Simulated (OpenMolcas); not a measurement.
# AlSiH5 (SMILES [AlH2][SiH3]): SOS-MP2/aug-pcseg-1 (RICD fitting)

Wanted: the energy of AlSiH5. 

The results are computed with OpenMolcas 26.06.

5 further runs of the same task are left out: 5 set aside as unsound or not needed.

**1. The structure to begin with**

AlSiH5 has 7 atoms, charge 0, and is taken as a singlet. SMILES: `[AlH2][SiH3]`. The shape comes from GFN2-xTB, which is rough for such elements, and wasn't checked as a minimum.

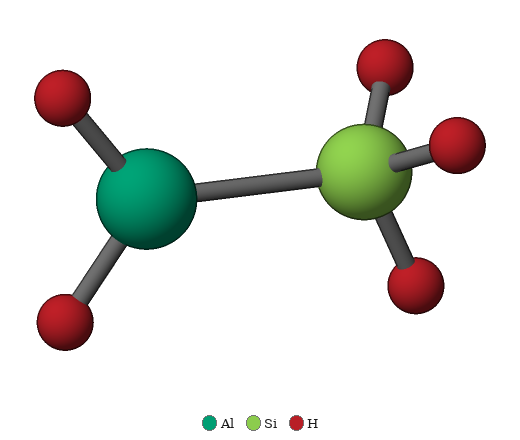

Viewed from a chosen angle; aluminium teal, silicon green, hydrogen red.

**2. The energy at SOS-MP2/aug-pcseg-1 (RICD fitting)**

calc.inp reads:

```
* AlH5Si SOS-MP2

&gateway
 baslib=$CurrDir
 coord
 7
 bohr
 Al    -0.66061046    -2.52714964     0.15801890
 Si     0.46761273     1.89766297    -0.12869035
 H      1.12612559    -4.69050811     1.10205048
 H     -3.26830023    -3.73615862    -0.54873867
 H      0.30309317     3.00857627    -2.69359672
 H     -1.07045426     3.63144890     1.44267362
 H      3.10251456     2.41614713     0.66830164
 basis=aug-pcseg-1
 group=NoSym
 ricd

&seward

&scf
 iterations=50
 core
 prorbitals=1

&mbpt2
 sosmp2
 frozen=10
```

The basis set aug-pcseg-1 is read from a file made from the Basis Set Exchange's data (not shown).

Started as:

```bash
export MOLCAS_MEM=300
pymolcas calc.inp > calc.log
```

Standard output:

```text
--- Start Module: gateway ---
[...]
--- Stop Module: gateway /rc=_RC_ALL_IS_WELL_ ---
[...]
      Basis functions           99
[...]
--- Start Module: scf ---
[...]
       Convergence after  12 Iterations
[...]
::    Total SCF energy                               -533.6873557374
[...]
      Total spin, S                                     0.0000000000
[...]
      Total electronic charge=   32.000000
      Total            charge=   -0.000000
[...]
      Dipole Moment (debye):
      Origin of the operator (angstrom)=   -0.0401   -0.1275    0.0056
                   X= -5.5710E-02               Y= -8.9548E-03               Z= -2.0951E-02           Total=  6.0189E-02
      Quadrupole Moment (debye*angstrom):
[...]
--- Stop Module: scf /rc=_RC_ALL_IS_WELL_ ---
[...]
--- Start Module: mbpt2 ---
[...]
WARNING!
Default frozen orbitals as non valence orbitals is overwritten by user input.
Default values:   4
[...]
::    Total MBPT2 energy                             -533.8785953183
[...]
--- Stop Module: mbpt2 /rc=_RC_ALL_IS_WELL_ ---
[...]
```

It took 4.5 s on 1 thread of Arm Neoverse V1, shared host.

**3. Summary of results**

At SOS-MP2/aug-pcseg-1 (RICD fitting), 10 core orbitals frozen:

| quantity | value |
| --- | --- |
| total energy | -533.87860 Eh |
| dipole moment (mean-field density) | 0.06 D |
| HOMO energy (Hartree–Fock orbitals) | -10.64 eV |
| LUMO energy (Hartree–Fock orbitals) | 0.24 eV |
| HOMO–LUMO gap (Hartree–Fock orbitals) | 10.88 eV |
| correlation energy (10 core orbitals frozen) | -191.2 mEh |

What this shows: Mulliken charges of the mean-field density run from -0.32 on H3 to +0.84 on Al1; in a basis this large or diffuse they mean little.
